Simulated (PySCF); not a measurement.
## C2H6Cl2Ge: NMR shielding calculation

The run: NMR shielding calculation of C2H6Cl2Ge. Method and program: GIAO X3LYP/def2-SVPD NMR shielding, non-relativistic, gas phase (PySCF 2.14.0).

Some settings of this run were made unusual or wrong on purpose. The geometry comes from this level: GFN2-xTB, altered.

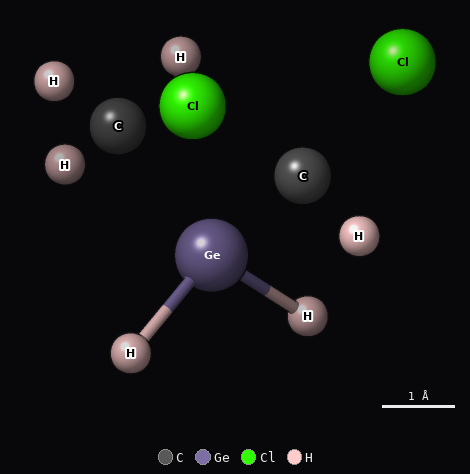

**Figure 1.** The structure as given in the input (ball-and-stick view, seen at a tilt). Sticks mark near contacts.

What the run reported

```csv
quantity,value
outcome,converged
total energy,−3079.575626 hartree
HOMO,−7.97 eV
LUMO,−4.53 eV
dipole moment,4.86 D
"isotropic shielding, C",−157.6 to 50.3 ppm
"isotropic shielding, Ge",1189.8 ppm
"isotropic shielding, Cl",−207.0 to −205.7 ppm
"isotropic shielding, H",17.5 to 22.6 ppm
hardware,"1 CPU thread, shared host"
wall time,20 s
peak memory,0.67 GiB
```

Some settings of this run were drawn to be unusual or wrong. It converged; results that depend on the unusual settings are not reference values. Spin–orbit coupling is left out, which matters for the heavy atoms.

The input
```
{"job": {"kind": "nmr", "xc": "X3LYP", "basis": "def2-SVPD", "pop": true, "scf": {"aux": "cc-pvdz-ri", "max_cycle": 58}}, "charge": 0, "multiplicity": 1}
C     -1.960877     0.346408    -0.733119
Ge    -0.289296    -0.615945     0.930515
C      2.095588     0.038584     0.140449
Cl     2.218737     2.333904     0.072687
Cl     2.416673    -0.837117    -1.961721
H     -3.288484     0.047830    -0.352438
H     -1.730513    -0.194020    -2.018935
H     -1.819997     1.751161    -0.804467
H     -0.488271     0.105717     2.735147
H     -0.321723    -2.567677     1.020884
H      3.175214    -0.405374     0.937245
```

The first line tells a small driver script what to run in PySCF; the rest is the geometry in Å.

Command:
```bash
OMP_NUM_THREADS=1 python <driver script> task.json out
```

The program's output
```
final grid: 91184 points
cycle   1  E = -3079.3514346297  dE = -1.442e+00  |g| = 7.941e-01  |ddm| = 2.649e+00
cycle   2  E = -3075.8307392845  dE =  3.521e+00  |g| = 3.089e+00  |ddm| = 4.101e+00
cycle   3  E = -3079.5649542734  dE = -3.734e+00  |g| = 2.418e-01  |ddm| = 3.516e+00
cycle   4  E = -3079.5666527970  dE = -1.699e-03  |g| = 1.757e-01  |ddm| = 3.791e-01
cycle   5  E = -3079.5738245497  dE = -7.172e-03  |g| = 6.959e-02  |ddm| = 1.730e-01
cycle   6  E = -3079.5753205179  dE = -1.496e-03  |g| = 2.964e-02  |ddm| = 7.778e-02
cycle   7  E = -3079.5755981485  dE = -2.776e-04  |g| = 8.989e-03  |ddm| = 3.026e-02
cycle   8  E = -3079.5756232101  dE = -2.506e-05  |g| = 2.591e-03  |ddm| = 1.111e-02
cycle   9  E = -3079.5756254887  dE = -2.279e-06  |g| = 1.068e-03  |ddm| = 4.901e-03
cycle  10  E = -3079.5756258712  dE = -3.825e-07  |g| = 1.640e-04  |ddm| = 1.371e-03
cycle  11  E = -3079.5756258820  dE = -1.080e-08  |g| = 4.534e-05  |ddm| = 2.856e-04
cycle  12  E = -3079.5756258830  dE = -1.030e-09  |g| = 1.540e-05  |ddm| = 8.789e-05
cycle  13  E = -3079.5756258831  dE = -7.822e-11  |g| = 1.043e-05  |ddm| = 3.353e-05
converged SCF energy = -3079.5756258831

GIAO shielding tensors (ppm)
atom      isotropic    diamagn.    paramagn.     s11        s22        s33       span
  0 C       50.342     249.935    -199.593     15.354     27.671    108.001     92.647
  1 Ge    1189.803    2757.228   -1567.426   1008.871   1212.293   1348.243    339.372
  2 C     -157.618     250.095    -407.713   -249.867   -126.173    -96.814    153.053
  3 Cl    -205.727    1144.074   -1349.801  -1047.698   -571.291   1001.808   2049.506
  4 Cl    -207.008    1144.072   -1351.080  -1049.218   -573.749   1001.944   2051.162
  5 H       22.612      20.567       2.045     21.015     21.835     24.985      3.970
  6 H       21.922      22.921      -0.999     20.353     21.429     23.983      3.630
  7 H       21.908      22.988      -1.080     20.352     21.420     23.952      3.600
  8 H       21.070      23.002      -1.932     18.140     18.965     26.106      7.966
  9 H       21.069      22.998      -1.929     18.143     18.962     26.101      7.958
 10 H       17.489      19.439      -1.950     12.837     19.229     20.401      7.563
```

Hardware used: one thread of Arm Neoverse V1. The machine was shared with other jobs.
